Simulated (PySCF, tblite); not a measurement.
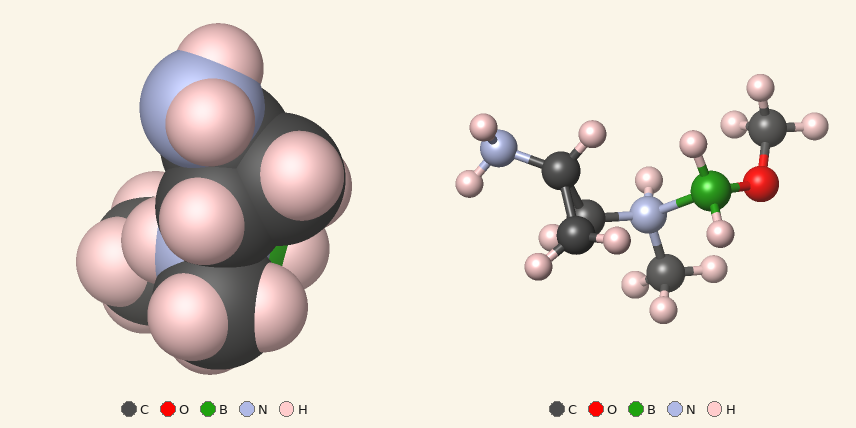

The same structure drawn twice, from different directions.

Computed geometry: GFN2-xTB optimisation. A GFN2-xTB frequency run at this geometry shows a minimum.

> What is the molecular formula?

C5H15BN2O, 24 atoms: 5 carbon, 15 hydrogen, 1 boron, 2 nitrogen and 1 oxygen.

> Count the bonded pairs by element.

10 C–H, 3 C–N, 3 C–C, 3 N–H, 2 B–H, 1 C–O, 1 B–O, 1 B–N.

> Name some functional groups or characteristic bonds that it holds.

Among them: primary amine, B–H bond.

> Which point group does it belong to?

C1.

More results for the same structure follow; atom numbers are the same in all pictures, views and colours differ.

**Geometry**

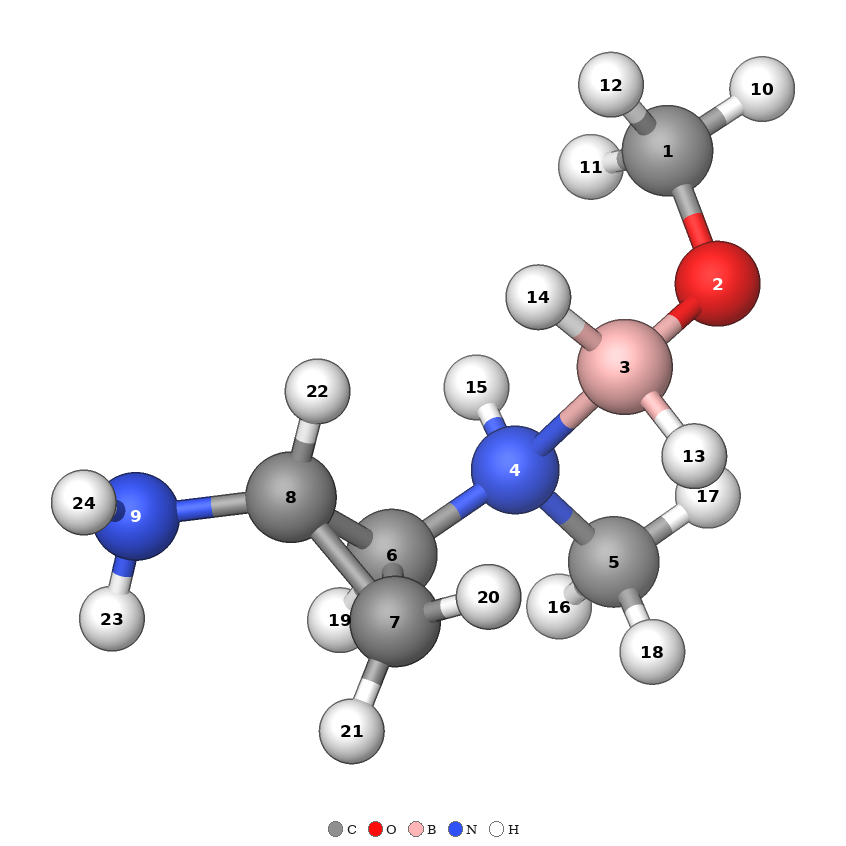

The atoms are numbered. A GFN2-xTB frequency run at this geometry shows a minimum.

> What is the geometry at C5?

C5 has 4 neighbours (N4 at 1.46, H16 at 1.09, H17 at 1.09, H18 at 1.09 Å); the arrangement is tetrahedral.

> What is the geometry at N4?

N4 has 4 neighbours (B3 at 1.76, C5 at 1.46, C6 at 1.45, H15 at 1.02 Å); the arrangement is tetrahedral.

> What is the geometry at N9?

N9 has 3 neighbours (C8 at 1.43, H23 at 1.01, H24 at 1.01 Å); the arrangement is trigonal pyramidal.

> Describe the coordination of atom 1.

C1 has 4 neighbours (O2 at 1.39, H10 at 1.09, H11 at 1.10, H12 at 1.10 Å); the arrangement is tetrahedral.

> What is the dihedral angle C5–N4–C6–C8?

167° in size, that is anti.

**Electronic properties**

A GFN2-xTB frequency run at this geometry shows a minimum. Properties computed with PBE0/pcSseg-1, gas phase (PySCF 2.14.0).

Computed properties:

- dipole moment: 4.52 D
- HOMO energy (Kohn–Sham orbital): −6.76 eV
- LUMO energy (Kohn–Sham orbital): 0.96 eV
- HOMO–LUMO gap: 7.72 eV

**NMR shielding**

The questions are on isotropic NMR shieldings of the N atoms. A GFN2-xTB frequency run at this geometry shows a minimum. Level of theory: GIAO PBE0/pcSseg-1 NMR shielding, non-relativistic, gas phase (PySCF 2.14.0).

List the isotropic NMR shieldings of the N atoms.

```json
{"atom": "N4", "σ (ppm)": "209.9"}
{"atom": "N9", "σ (ppm)": "223.0"}
```

**Ring current**

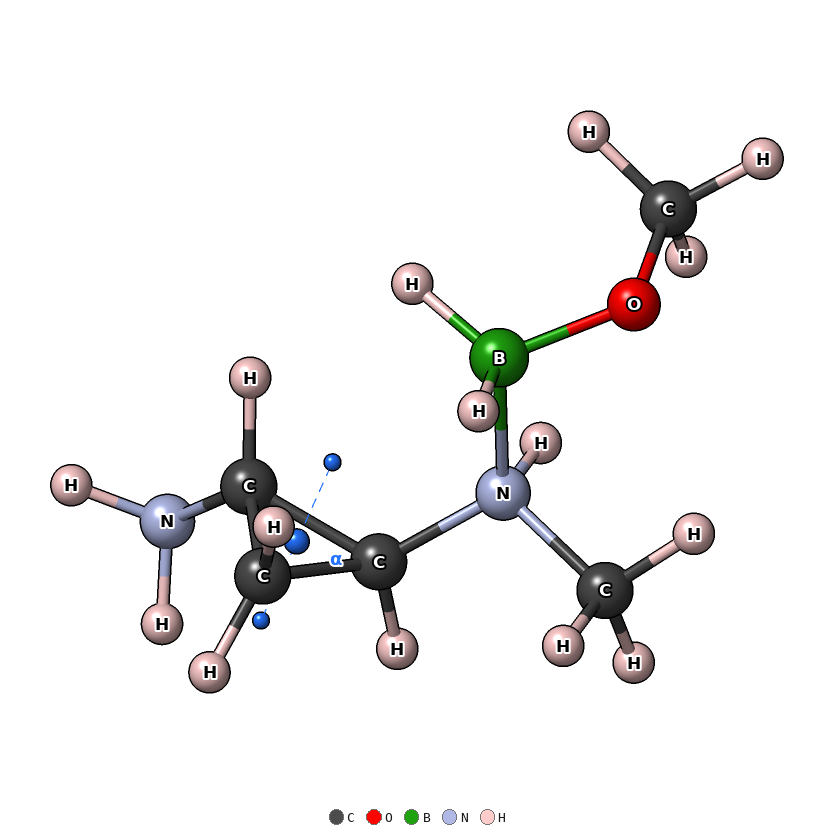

The small points mark where nucleus-independent chemical shifts (NICS) were computed: at the centre of each lettered ring and 1 Å above and below it. A GFN2-xTB frequency run at this geometry shows a minimum. Method: GIAO PBE0/pcSseg-1 NMR shielding, non-relativistic, gas phase (PySCF 2.14.0).

Give NICS(0), NICS(1) and the out-of-plane component NICS(1)zz for each ring (means of the two sides).

```csv
ring,members,NICS(0),NICS(1),NICS(1)zz
α,C3,−40.3,−8.4,−20.8
```

Values in ppm.

The geometry is semi-empirical. Around B such bond lengths and angles can be off by a tenth of an ångström or more and by several degrees, and values that hang on the shape move with them.

Wall-clock times with 24 atoms in the input: PBE0/pcSseg-1 NMR shielding in PySCF, 1.7 min, on one thread of Arm Neoverse V1. The times give a sense of scale. The hosts were shared, so the times are rough.
